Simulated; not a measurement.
# From PBE to G0W0: SnSe2/SnSe2/SnSe2 (1T multilayer)

How far does one-shot GW move the PBE gap of SnSe2/SnSe2/SnSe2 (1T multilayer)?

Program: an electronic-structure code. Level of theory: PBE, then G0W0 on it, plane waves, PAW. Results are calculated unless marked as measured.

### 1. Starting point

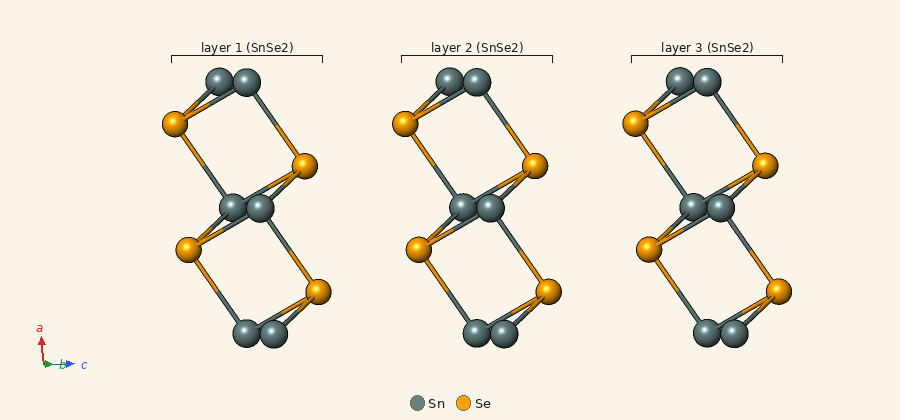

The starting structure, seen from the side, with the c axis across the page (tin teal, selenium orange). 2×1×1 cells are drawn. Some periodic images of atoms are drawn too.

The cell holds 9 atoms: 3 Sn and 6 Se. Its edges and angles: a = 3.870 Å, b = 3.870 Å, c = 58.600 Å, α = 90.0°, β = 90.0°, γ = 120.0°. It derives from Se2Sn1. Regions: layer 1 (SnSe2), 3 atoms (1 Sn and 2 Se); layer 2 (SnSe2), 3 atoms (1 Sn and 2 Se); layer 3 (SnSe2), 3 atoms (1 Sn and 2 Se). Vacuum lies along c.

The start is a generated structure, not a measured one. At the settings of the band run the largest force is still 0.10 eV/Å. The Coulomb interaction is cut off across the vacuum.

### 2. Relaxation

The structure is relaxed first.

This step: DFT, PBE-D3(BJ), plane waves, PAW; PAW set soft_1.

File input.yaml:

```yaml
crystal:
  lattice:
    - [3.87, 0.0, 0.0]
    - [-1.935, 3.3515183126, 0.0]
    - [0.0, 0.0, 58.6]
  atoms:
    - { symbol: Sn, position: [0.0, 0.0, 0.3931740614] }
    - { symbol: Se, position: [0.3333333333, 0.6666666667, 0.4201365188] }
    - { symbol: Se, position: [0.6666666667, 0.3333333333, 0.3662116041] }
    - { symbol: Sn, position: [0.0, 0.0, 0.5] }
    - { symbol: Se, position: [0.3333333333, 0.6666666667, 0.5269624573] }
    - { symbol: Se, position: [0.6666666667, 0.3333333333, 0.4730375427] }
    - { symbol: Sn, position: [0.0, 0.0, 0.6068259386] }
    - { symbol: Se, position: [0.3333333333, 0.6666666667, 0.6337883959] }
    - { symbol: Se, position: [0.6666666667, 0.3333333333, 0.5798634812] }
  periodic: [true, true, false]
kpoints:
  mp_grid: { grid: [6, 6, 1] }
hamiltonian:
  xc: pbe
  dispersion: d3bj
  pseudopotentials: { kind: paw, paw: { folder: soft_1 } }
scf:
  occupations: { method: fermi_dirac, width: 0.02 }
relax:
  f_tol: 0.01
  max_steps: 100
  cell: {}
```

On the command line:

```console
$ dft run input.yaml --threads 3 --pin off --max-ram 92160MiB --backend cuda --events-out ev --progress --plain --runs-dir out --devices 1 --max-vram 13GiB
```

Numbers of over 12 decimals in the logs are rounded to 6 here.

Log:

```text
GPUs: using 1 of 1 available (devices: 1).
Engine: dft, x86_64-unknown-linux-gnu
Pseudopotentials: kind: paw
Pseudopotential: Sn, paw, valence charge 14, recommended cutoff 420 eV (normal), soft_1/Sn.paw
Pseudopotential: Se, paw, valence charge 16, recommended cutoff 420 eV (normal), soft_1/Se.paw
Functional definition: PBE
  parameter kappa = 0.804
  parameter beta = 0.066725
  exchange = pbe_x(kappa = kappa, mu = beta*pi^2/3)
  correlation = pbe_c(beta = beta)
device memory: the entry about to start is reckoned to put 5.8 GiB on a device that reports 33.0 GiB free (of which the cap on the GPU budget leaves the run 13.0 GiB)
GPU FFT provider: cuFFT
GPU libraries: cuBLAS 13.8.2, cuFFT 12.4.0, cuSOLVER 12.3.4
Crystal: 9 atoms, lattice volume = 760.064 Å³
Basis set: ecut = 420 eV, 15003 PW (Γ), exchange–correlation on 54×54×800 points (8 copies of the dense FFT grid, shifted against one another)
Bands: 83, of which v1, the nominal top of the filled ones, is band 69 counted from 1 (68 counted from 0)
Symmetry: 12 space group operations
Space group: P-3m1 (ITA 164), of the structure as read, at distance tolerance 9.1e-5 Å
k-points: 7 of 36
Non-local potential: Sn, projectors of the file, l = 0: 2, l = 1: 2, l = 2: 2, l = 3: 1
Non-local potential: Se, projectors of the file, l = 0: 2, l = 1: 2, l = 2: 3, l = 3: 1
PAW form: soft (Blöchl's): semilocal exchange-correlation on the pseudo side does not see the compensation charge
PAW one-centre angular grid: Sn, 590 points (default); XC on 64 Gauss nodes
PAW one-centre angular grid: Se, 590 points (default); XC on 64 Gauss nodes
Initial density: superposition of atomic densities (neutral atoms: chi_scale 0, normalization atom)
Initial wavefunctions: pseudopotential atomic-orbital guess
GPU buffer pool allocated for 291600 grid points (all kernels)
GPU transforms: local potential and band sums: pruned to the plane-wave sphere, on 25×25×400
Functional: x = pbe(κ = 0.804, μ = 0.219515), c = pbe(β = 0.066725)
iter 1 solved again at ethr=2.24e-3 eV; its pass at ethr=3.10e-3 eV (dr2=3.09e0 eV) is discarded
SCF iter   1: F=—  HF=-50894.010061 eV  |F-HF|=—  |Δ(HF+E_count)|=         —  Δρ=1.65e-2  dr2=3.13e0  ethr=2.24e-3  ⟨swp⟩=3.0  Hψ=3531  notcnv=0
preconditioner: auto → Resta (q_TF=auto, 2.053 Å⁻¹)  ε∞=1.6  [insulator: Δε(μ)=1.028 eV  Ē_g=15.440 eV  σ=0.020 eV  W_gap=1.00  n_scr=128 (ndim 8)  ℏωp=11.9 eV  f_vac=0.673  D(μ)=0.00/eV (n_scr^D=0)  ε∞_Penn≈1.6  vacuum switching on, ρ_ref=1.7e-2 e/Å³]
SCF iter   2: F=—  HF=-50893.224247 eV  |F-HF|=—  |Δ(HF+E_count)|=   7.86e-1  Δρ=7.19e-3  dr2=3.97e-1  ethr=2.24e-3  ⟨swp⟩=4.1  Hψ=1094  notcnv=0
SCF iter   3: F=—  HF=-50893.181829 eV  |F-HF|=—  |Δ(HF+E_count)|=   4.24e-2  Δρ=3.73e-3  dr2=8.69e-2  ethr=2.88e-4  ⟨swp⟩=3.7  Hψ=1012  notcnv=0  defer=54
SCF iter   4: F=—  HF=-50893.184956 eV  |F-HF|=—  |Δ(HF+E_count)|=   3.13e-3  Δρ=1.02e-3  dr2=4.86e-2  ethr=6.30e-5  ⟨swp⟩=3.3  Hψ=853  notcnv=0  defer=54
SCF iter   5: F=—  HF=-50893.190944 eV  |F-HF|=—  |Δ(HF+E_count)|=   5.99e-3  Δρ=9.98e-4  dr2=1.01e-1  ethr=3.52e-5  ⟨swp⟩=4.0  Hψ=777  notcnv=0  defer=54
SCF iter   6: F=—  HF=-50893.181946 eV  |F-HF|=—  |Δ(HF+E_count)|=   9.00e-3  Δρ=2.88e-4  dr2=5.52e-3  ethr=3.52e-5  ⟨swp⟩=3.1  Hψ=861  notcnv=0  defer=54
SCF iter   7: F=—  HF=-50893.181600 eV  |F-HF|=—  |Δ(HF+E_count)|=   3.45e-4  Δρ=5.92e-5  dr2=1.12e-4  ethr=4.00e-6  ⟨swp⟩=2.4  Hψ=847  notcnv=0  defer=54
SCF iter   8: F=—  HF=-50893.181492 eV  |F-HF|=—  |Δ(HF+E_count)|=   1.08e-4  Δρ=2.52e-5  dr2=8.13e-6  ethr=8.09e-8  ⟨swp⟩=3.6  Hψ=986  notcnv=0  defer=54
SCF iter   9: F=—  HF=-50893.181840 eV  |F-HF|=—  |Δ(HF+E_count)|=   3.48e-4  Δρ=8.39e-6  dr2=1.25e-6  ethr=5.89e-9  ⟨swp⟩=3.3  Hψ=1017  notcnv=0  defer=54
SCF iter  10: F=—  HF=-50893.181840 eV  |F-HF|=—  |Δ(HF+E_count)|=   2.29e-7  Δρ=3.36e-6  dr2=1.13e-7  ethr=9.07e-10  ⟨swp⟩=3.6  Hψ=1045  notcnv=0  defer=54
SCF iter  11: F=-50893.181840 eV  HF=-50893.181840 eV  |F-HF|=5.34e-9  |Δ(HF+E_count)|=   1.77e-8  Δρ=9.58e-7  dr2=8.93e-9  ethr=7.25e-11  ⟨swp⟩=6.0  Hψ=2338  notcnv=0
SCF 1 converged in 11 iterations: F = -50893.181840 eV  dr2 = 8.93e-9
  greatest PAW one-centre occupation: 1.000 electrons in one spin orbital (limit 2), on the Se atom at site 5 (counted from 0), in its partial waves of l = 2
relax step   1: F+E_penalty+E_count = -50893.18184037 eV  Δ(F+E_penalty+E_count) = +0.000e0 eV  max|allowed force component| = 1.029e-1 eV/Å  Δτ_max = 0.0000 Å  P = -2.152 N/m  Ω = 760.064 Å³  fix = [c, alpha, beta]  reactions: c -0.000 N/m  (11 SCF iters, dr2 threshold 1.00e-7 eV, accepted)
[...]
relax step   2: F+E_penalty+E_count = -50893.16968135 eV  Δ(F+E_penalty+E_count) = +1.216e-2 eV  max|allowed force component| = 3.911e-1 eV/Å  Δτ_max = 0.1925 Å  P = +0.666 N/m  Ω = 733.132 Å³  energy of the carried Pulay correction = +5.443e-4 eV  fix = [c, alpha, beta]  (8 SCF iters, dr2 threshold 9.00e-7 eV, rejected (line search))
[...]
relax step   3: F+E_penalty+E_count = -50893.21533962 eV  Δ(F+E_penalty+E_count) = -3.350e-2 eV  max|allowed force component| = 2.673e-2 eV/Å  Δτ_max = 0.0931 Å  P = -0.519 N/m  Ω = 747.675 Å³  energy of the carried Pulay correction = +2.480e-4 eV  fix = [c, alpha, beta]  reactions: c -0.000 N/m  (14 SCF iters, accepted)
[...]
relax step   4: F+E_penalty+E_count = -50893.22466261 eV  Δ(F+E_penalty+E_count) = -9.323e-3 eV  max|allowed force component| = 1.053e-2 eV/Å  Δτ_max = 0.0966 Å  P = +0.227 N/m  Ω = 744.809 Å³  energy of the carried Pulay correction = +3.059e-4 eV  fix = [c, alpha, beta]  reactions: c +0.000 N/m  (7 SCF iters, dr2 threshold 1.02e-7 eV, accepted)
[...]
relax step   5: F+E_penalty+E_count = -50893.22764351 eV  Δ(F+E_penalty+E_count) = -2.981e-3 eV  max|allowed force component| = 9.243e-3 eV/Å  Δτ_max = 0.1004 Å  P = +0.222 N/m  Ω = 746.802 Å³  energy of the carried Pulay correction = +2.656e-4 eV  fix = [c, alpha, beta]  reactions: c +0.000 N/m  (9 SCF iters, dr2 threshold 1.95e-8 eV, accepted)
[...]
relax step   6: F+E_penalty+E_count = -50893.22783263 eV  Δ(F+E_penalty+E_count) = -1.891e-4 eV  max|allowed force component| = 7.353e-4 eV/Å  Δτ_max = 0.0055 Å  P = +0.037 N/m  Ω = 748.031 Å³  energy of the carried Pulay correction = +2.408e-4 eV  fix = [c, alpha, beta]  reactions: c +0.000 N/m  (6 SCF iters, dr2 threshold 1.86e-8 eV, accepted)
[...]
relax step   7: F+E_penalty+E_count = -50893.22758982 eV  Δ(F+E_penalty+E_count) = +2.428e-4 eV  max|allowed force component| = 7.529e-4 eV/Å  Δτ_max = 0.0000 Å  P = +0.038 N/m  Ω = 748.031 Å³  fix = [c, alpha, beta]  reactions: c +0.000 N/m  stress off target by 3.80e-2 N/m on what of the cell is left free  SCF on the basis re-selected at this cell (its energy is not comparable with the rows above)  (7 SCF iters)
basis re-selected at this cell: Δ(F+E_penalty+E_count) = +2.428e-4 eV, ΔP = +0.001 N/m vs the last step (what re-selecting the basis moved, of the pressure what is left beyond the Pulay correction that the steps carried, after the strain that the cell walked since its last selection, with what the two solves' SCF thresholds leave and, on support functions, any second-order correction that the steps lacked; it is no m [...]
SCF converged after 7 iterations
Free energy (F): -50893.227590 eV
Harris-Foulkes:  -50893.227590 eV  (|F-HF|=9.24e-10)
Internal energy: -50893.227590 eV  (E = F + TS)
E sigma→0 (E₀):  -50893.227590 eV
Fermi energy:    -5.579021 eV
--- Per-component energies (eV) ---
  E_band       = -4502.949149
  E_kinetic    = 1168.792289
  E_local      = -1204330.810530  (includes V_loc(G=0)·N_el)
  E_nonlocal   = -1690.788450
  E_hartree    = 601619.788866
  E_xc         = -886.082149
  E_vxc        = -780.653706  (∫ρ·V_xc dr)
  E_paw        = -25895.114658  (= ΣΔE_a)
  E_vpaw       = -2109.063729  (= ΣTr[D̂ρ^β])
  E_aug_tail   = -0.001392  (compensation charges beyond the density's cutoff)
  E_ewald      = 579123.914488
  E_disp       = -2.926054  (pairwise vdW)
  E_smearing   = -0.000000  (= −TS)
  E_closure    = -0.000000  (closes the sum)
  Σ components = -50893.227590   (vs F -50893.227590, Δ=0.00e0)
--- Forces (eV/Å), atoms counted from 1 ---
  atom   1  Sn     0.00000000     0.00000000    -0.00001465
  atom   2  Se     0.00000000     0.00000000     0.00048746
  atom   3  Se     0.00000000    -0.00000000    -0.00041818
  atom   4  Sn     0.00000000    -0.00000000     0.00000000
  atom   5  Se     0.00000000     0.00000000     0.00075287
  atom   6  Se     0.00000000    -0.00000000    -0.00075287
  atom   7  Sn     0.00000000    -0.00000000     0.00001465
  atom   8  Se    -0.00000000     0.00000000     0.00041818
  atom   9  Se     0.00000000    -0.00000000    -0.00048746
  max |Σ_I F_I| component: 1.16e-18 eV/Å
--- 2D stress c σ (N/m, compression-positive) ---
        0.037973      -0.000000      -0.000000
        0.000000       0.037973      -0.000000
       -0.000000      -0.000000       0.000000
  P = ½ c Tr σ = 0.0380 N/m
--- Band table (eV; the first three rows and the last of 7) ---
  k-point 0: bands = [... 65 lower, -6.1022, -6.1022, -6.0415, -6.0415, -4.8006, -4.1708, -3.5982, -2.9387, ... 10 higher]
  k-point 1: bands = [... 65 lower, -6.2106, -6.0396, -6.0070, -5.9280, -4.0158, -3.7967, -3.5913, -2.2522, ... 10 higher]
  k-point 2: bands = [... 65 lower, -6.4763, -6.3351, -6.2464, -6.0734, -4.9679, -4.6279, -4.4040, -1.9795, ... 10 higher]
  k-point 6: bands = [... 65 lower, -6.8673, -6.8673, -6.3429, -6.3429, -4.7623, -4.2439, -3.7311, -1.3038, ... 10 higher]
  the weakly bound empty levels are not read free of the cell's end (no_gap_told)
--- Relaxed structure (6 steps of the walk, 5 accepted, 1 SCFs on fresh bases) ---
  F+E_penalty+E_count = -50893.22758982 eV   max|allowed force component| = 7.529e-4 eV/Å   (the final SCF, on the basis selected at the relaxed cell)
  cell:  # Å, volume = 748.0307 Å³
    - [3.839243, 0, 0]
    - [-1.919621, 3.324882, 0]
    - [0, 0, 58.6]
  atoms:
    - { symbol: Sn, position: [-5.088370216730642e-18, 0, 0.397714] }
    - { symbol: Se, position: [0.333333, 0.666667, 0.424911] }
    - { symbol: Se, position: [0.666667, 0.333333, 0.370521] }
    - { symbol: Sn, position: [0, 0, 0.5] }
    - { symbol: Se, position: [0.333333, 0.666667, 0.527166] }
    - { symbol: Se, position: [0.666667, 0.333333, 0.472834] }
    - { symbol: Sn, position: [5.088370216730643e-18, 0, 0.602286] }
    - { symbol: Se, position: [0.333333, 0.666667, 0.629479] }
    - { symbol: Se, position: [0.666667, 0.333333, 0.575089] }
```

Run time: 19 s. Hardware: 1 × NVIDIA H100 80GB HBM3 (shared by 6 runs) with 3 threads of AMD EPYC 7R13 (Zen 3), shared host; peak memory 1.1 GiB; 30 s of CPU time.

The steps of the relaxation:

```
step  energy less that of the first step (eV)  largest force component (eV/Å)  volume (Å³)
   1                                   0.0000                          0.1029       760.06
   2                                   0.0122                          0.3911       733.13
   3                                  -0.0335                          0.0267       747.68
   4                                  -0.0428                          0.0105       744.81
   5                                  -0.0458                          0.0092       746.80
   6                                  -0.0460                          0.0007       748.03
  7*                                  -0.0458                          0.0008       748.03
```

Relaxation steps marked * repeat the geometry before them on a plane-wave basis chosen anew for their cell, so energy and pressure can jump there. Relaxation step 2 was tried and not accepted.

Forces are held to the 12 operations that the run works with; a distortion that breaks them can't arise in this run.

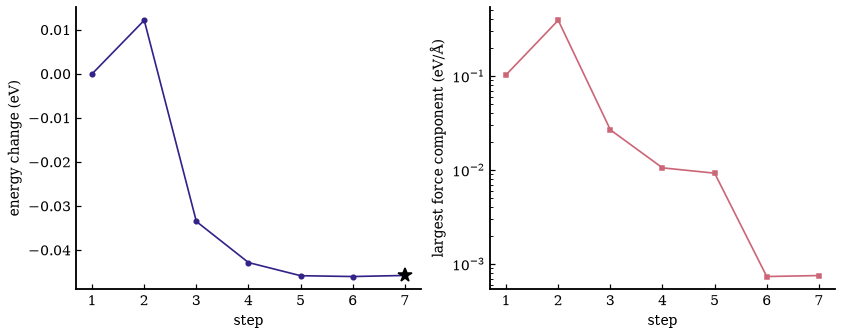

Energy and largest force along the relaxation. Stars mark steps on a basis chosen anew.

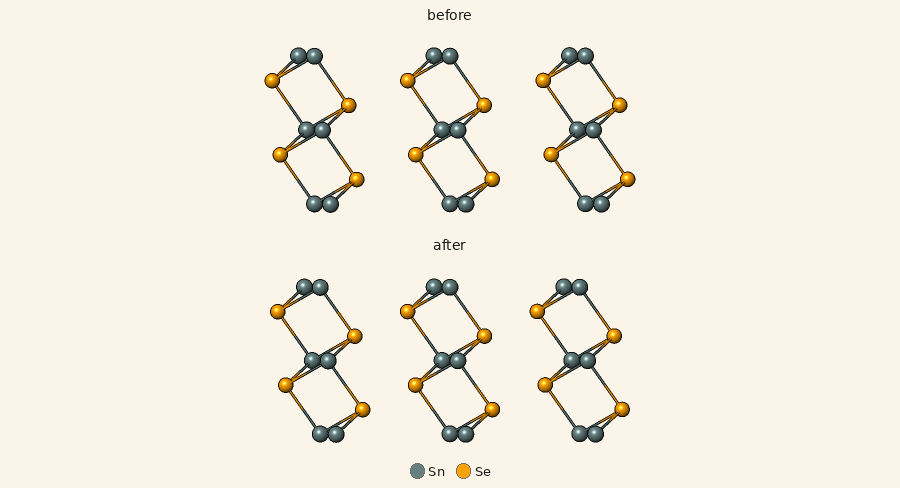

Before and after, at one scale.

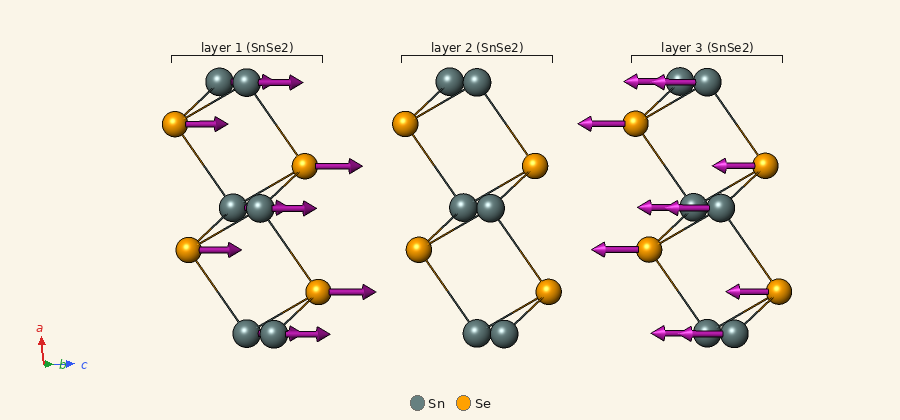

Displacements in the relaxation, exaggerated, measured against the changing cell; the longest in the cell stands for 0.28 Å. 2×1×1 cells are drawn. Some periodic images of atoms are drawn too.

| cell as run | before | after | change |
| --- | --- | --- | --- |
| a (Å) | 3.870 | 3.839 | -0.8 % |
| b (Å) | 3.870 | 3.839 | -0.8 % |

The atoms that moved most (Å, along periodic axes as changes of fractional coordinates times the final cell, across vacuum about the mean position):

```
atom     dx     dy      dz  length
 Se2  0.000  0.000   0.280   0.280
 Se9  0.000  0.000  -0.280   0.280
 Sn7  0.000  0.000  -0.266   0.266
 Sn1  0.000  0.000   0.266   0.266
 Se3  0.000  0.000   0.253   0.253
 Se8  0.000  0.000  -0.253   0.253
 Se5  0.000  0.000   0.012   0.012
 Se6  0.000  0.000  -0.012   0.012
```

The program's warnings for this run: band table not solved further.

(Continued in part 2 of 3.)

[Paths, hosts, dates, memory and timing lines, banners, echoed tables and standing remarks are left out of the program output.]

[Logs are printed without paths, hosts, clocks, repeated set-up lines and the standing remarks that a program may print on its own settings, such as how far it seeks lower states.]

[Runs of the session that timed out or met a known fault of the program may be left out.]

[Cells called generated may have been cut or substituted from an entry of the Crystallography Open Database or the Materials Project.]

[Hosts, paths, dates, database ids (printed as entryN), source tags and the programs' standing remarks are cut or masked in the printed files.]
